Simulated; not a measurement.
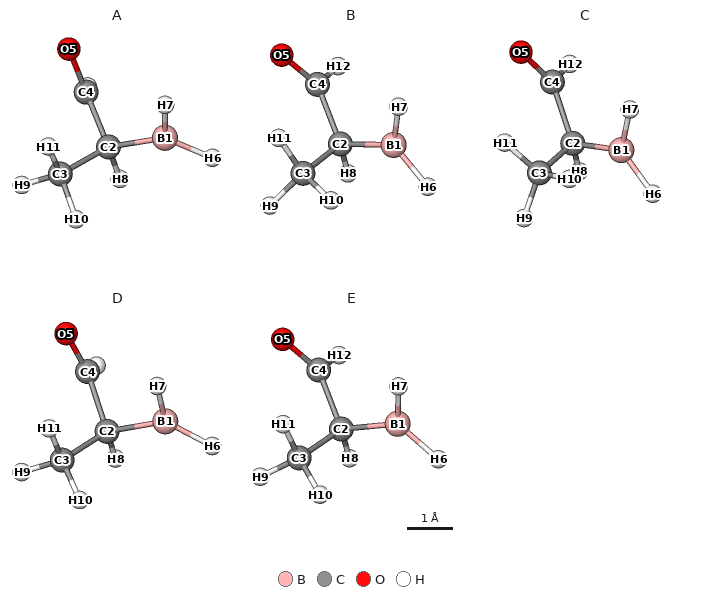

5 geometries from one relaxation of C3H7BO (coarse preliminary run), in shuffled order. Style: ball-and-stick. Shown from a free direction.

The start comes from a force field.

These are results of RKS PBE-D4/def2-SVP, not measurements. Set-up: force threshold 0.03 eV/Å; at most 200 steps.

Order the frames from highest to lowest energy.

Answer. A, D, E, B, C. They are steps 0, 3, 12, 15, 25, at +19.5 kcal/mol, +8.33 kcal/mol, +4.41 kcal/mol, +3.35 kcal/mol relative to the last. The energy falls by 19.5 kcal/mol in 23 accepted moves (25 points after the start). Largest force component: 6.2 eV/Å at the start, 0.015 eV/Å at the end. The line search rejected the trial steps at points 6, 9 of the run, counted from 0. H10 moves most after the best rigid fit: 1.19 Å. Largest moves by element: H 1.19 Å, B 0.39 Å, O 0.37 Å, C 0.33 Å. Some distances before and after: B1–H10 2.755 → 1.658 Å, B1–C3 2.505 → 1.924 Å, C4–H12 1.044 → 1.131 Å, C4–O5 1.290 → 1.219 Å. Among the angles between lasting bonds that change: B1–C2–C3 109.1° → 76.2°, C4–C2–H8 104.7° → 114.0°, C2–C4–H12 122.7° → 114.1°. Among other motions, groups turn about C2–C3 by about 60°, B1–C2 by about 35°.

The run behind this (12 atoms in its input) took 29 s on 4 threads of Arm Neoverse V1. Command: `dft run in.yaml --threads 4 --pin off --events-out ev --progress --plain --max-ram 10444MiB`. The host was shared with other jobs. The program was a development build.
